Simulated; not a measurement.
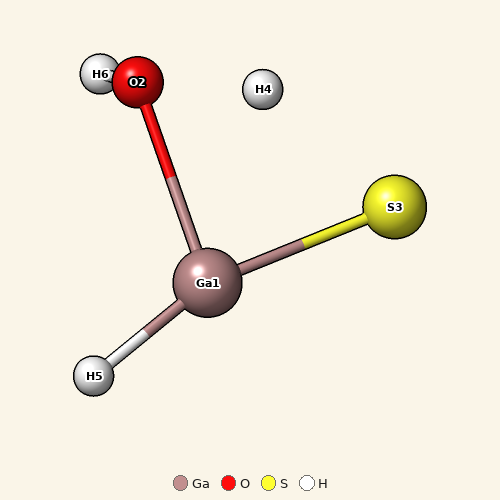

The system is the reacting system GaH₃OS; the picture shows the reference structure. Coordinates scanned: (1) distance O2–H4 (bond that forms); (2) distance S3–H4 (bond that breaks). Relaxed at each point: all other coordinates. The grid has 11 × 11 points. Points are written as (first, second). Energies: kcal/mol, counted from a guessed transition structure relaxed with its forming and breaking bonds held. The reference is spin-restricted, so regions where a bond is pulled apart into radicals lie too high. Method: RKS PBE0-D4/def2-SVP.

Its coordinates:

```yaml
atoms:
  - { symbol: Ga, position_ang: [-1.0032, 0.1497, -0.3499] }
  - { symbol: O, position_ang: [0.8613, 0.3043, 0.7999] }
  - { symbol: S, position_ang: [-0.3798, -1.8091, -0.7255] }
  - { symbol: H, position_ang: [0.7586, -0.8568, 0.2826] }
  - { symbol: H, position_ang: [-1.8125, 1.4614, -0.3303] }
  - { symbol: H, position_ang: [1.5756, 0.7505, 0.3233] }
```

Range: distance O2–H4 (bond that forms) from 0.873 to 2.673 Å; distance S3–H4 (bond that breaks) from 1.224 to 3.024 Å.

### What will the energy surface look like?

The lowest grid point is at (2.673 Å, 1.325 Å), −29 kcal/mol from a guessed transition structure relaxed with its forming and breaking bonds held. It lies at the edge of the scanned range, so the true minimum may lie outside. Some other grid points that lie below all their computed neighbours, which need not make them true minima: (0.974 Å, 2.586 Å) (15 kcal/mol higher). The highest grid point, (0.873 Å, 1.224 Å), lies 153 kcal/mol above the lowest. On the interpolated surface the lowest path from the side where the first distance is long, about (2.67 Å, 1.35 Å), to the well on the other side, (0.974 Å, 2.586 Å), has its top at about (1.26 Å, 1.68 Å), about 25 kcal/mol above the start and 9.4 kcal/mol above the end.

```tsv
second ↓, first →	0.873	0.974	1.114	1.273	1.446	1.630	1.824	2.026	2.235	2.451	2.673
3.024	−6	−13	−4	15	36	55	68	77	81	83	85
2.802	−6	−13	−6	13	33	50	62	69	73	74	75
2.586	−6	−14	−7	10	28	43	54	59	62	63	64
2.377	−5	−13	−8	7	23	35	44	48	49	50	50
2.175	−2	−12	−9	3	16	26	32	34	35	35	35
1.981	3	−9	−9	0	8	15	18	18	18	18	18
1.797	11	−3	−7	−3	1	3	3	3	2	1	1
1.624	26	8	−1	−4	−6	−8	−10	−12	−13	−14	−15
1.465	51	27	10	−1	−8	−14	−18	−21	−24	−25	−26
1.325	86	55	28	9	−4	−13	−19	−23	−26	−28	−29
1.224	124	86	51	26	8	−3	−11	−16	−19	−21	−22
```

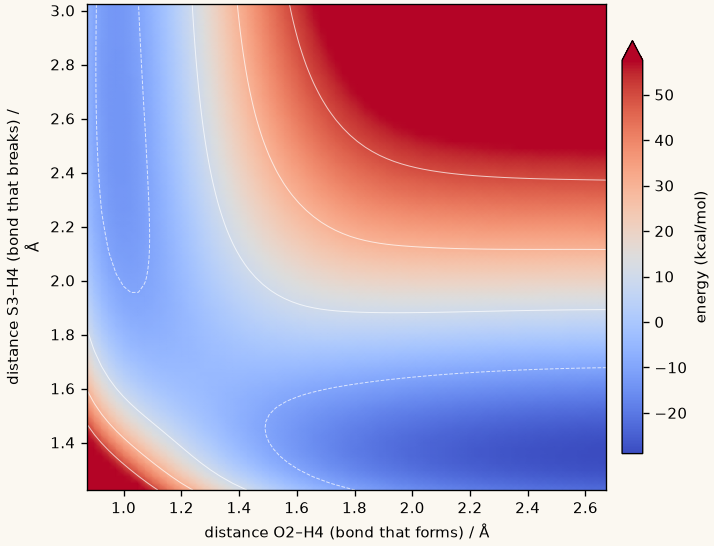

Drawn: a smooth colour map with a few white contour lines, one colour for all values above the top of the scale. Between grid points the surface is interpolated.

Each point was launched as `dft run input.yaml --threads 1 --pin off --max-ram 2560MiB --backend cpu --events-out ev --progress --plain --runs-dir out`. Time for the 121 points that were run: 24 min on 1 thread of Arm Neoverse V2, on a shared host.
